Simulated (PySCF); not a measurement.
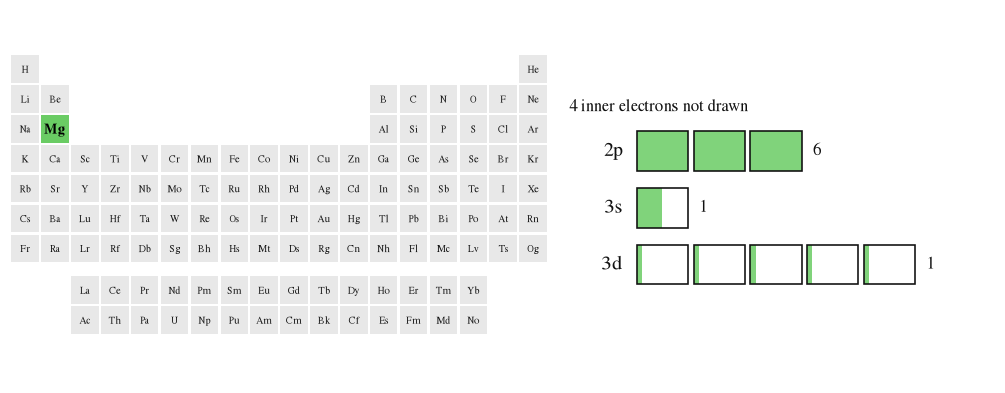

*Left, the place of magnesium in the periodic table; right, the outer shells of the nominal configuration: a box for each of the 2l + 1 orbitals, shaded by the share of the shell that is filled, with the electron count at the right.*

## Run report: Mg, atomic calculation

- system: Mg, configuration 1s2 2s2 2p6 3s1 3d1, multiplicity 3.
- method: unrestricted CCSD(T), def2-QZVPPD, non-relativistic, point nucleus (PySCF)

**The input**
```python
from pyscf import gto, scf, dft, mp, cc
import basis_set_exchange as bse
mol = gto.M(atom="Mg 0 0 0", charge=0, spin=2, symmetry="D2h",
            basis=gto.basis.parse(bse.get_basis("def2-QZVPPD", elements=["Mg"], fmt="nwchem")))
mf = scf.UHF(mol)
mf.irrep_nelec = {'Ag': (3, 2), 'B1g': (1, 0), 'B1u': (1, 1), 'B2u': (1, 1), 'B3u': (1, 1)}
mf.kernel()
mycc = cc.CCSD(mf, frozen=5).run()
mycc.ccsd_t()
```

The script is an equivalent of what the driver set up; the driver started from orbitals of its own, so the log can be shorter than this script's would be, and it computed the properties (radii, ⟨L²⟩, response) afterwards. It held the occupations shell by shell, which the script's counts by irreducible representation don't always enforce.

Hardware: 1 CPU thread, shared host.

**The program's output (extracts)**
```
CC2 = 0
CCSD nocc = (np.int64(2), np.int64(0)), nmo = (58, 58)
frozen orbitals [[0, 1, 2, 3, 4], [0, 1, 2, 3, 4]]
max_cycle = 100
direct = 0
conv_tol = 1e-08
conv_tol_normt = 1e-06
diis_space = 8
diis_start_cycle = 0
Init t2, MP2 energy = -0.00309429370203729
Init E_corr(UCCSD) = -0.00309429370239223
cycle = 1  E_corr(UCCSD) = -0.00434147897777516  dE = -0.00124718528  norm(t1,t2) = 0.0280403
cycle = 2  E_corr(UCCSD) = -0.00489423256504992  dE = -0.000552753587  norm(t1,t2) = 0.015633
cycle = 3  E_corr(UCCSD) = -0.00552274605096026  dE = -0.000628513486  norm(t1,t2) = 0.00979165
cycle = 4  E_corr(UCCSD) = -0.00553271915754562  dE = -9.97310659e-06  norm(t1,t2) = 0.00291159
cycle = 5  E_corr(UCCSD) = -0.00554112567113938  dE = -8.40651359e-06  norm(t1,t2) = 0.000321285
cycle = 6  E_corr(UCCSD) = -0.00553887109897882  dE = 2.25457216e-06  norm(t1,t2) = 3.99504e-05
cycle = 7  E_corr(UCCSD) = -0.00553991230420025  dE = -1.04120522e-06  norm(t1,t2) = 1.27597e-05
cycle = 8  E_corr(UCCSD) = -0.00553964721114318  dE = 2.65093057e-07  norm(t1,t2) = 4.13475e-06
cycle = 9  E_corr(UCCSD) = -0.00553966068424384  dE = -1.34731007e-08  norm(t1,t2) = 1.85615e-07
cycle = 10  E_corr(UCCSD) = -0.00553965373919748  dE = 6.94504636e-09  norm(t1,t2) = 1.16291e-07
UCCSD converged
E(UCCSD) = -199.4059070162729  E_corr = -0.00553965373919748
```

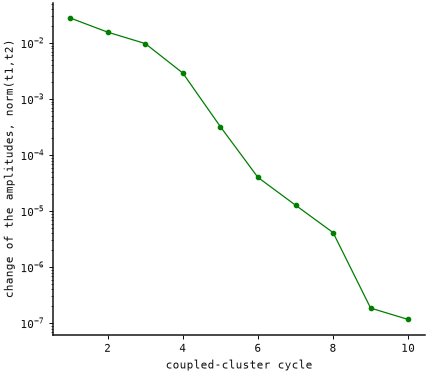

*Convergence: change of the amplitudes, norm(t1,t2) against the coupled-cluster cycle.*

The residual falls at every step. It goes from 0.028 to 1.2×10⁻⁷ in 10 steps.

**Key numbers**

| quantity | value |
| --- | --- |
| outcome | converged |
| total energy | −199.405907 hartree |
| CCSD correlation | −0.005540 hartree |
| CCSD energy | −199.405907 hartree |
| T1 diagnostic | 0.005 |
| CPU time | 2.5 s (integrals apart) |

**Notes**

This is not the ground configuration of the species.
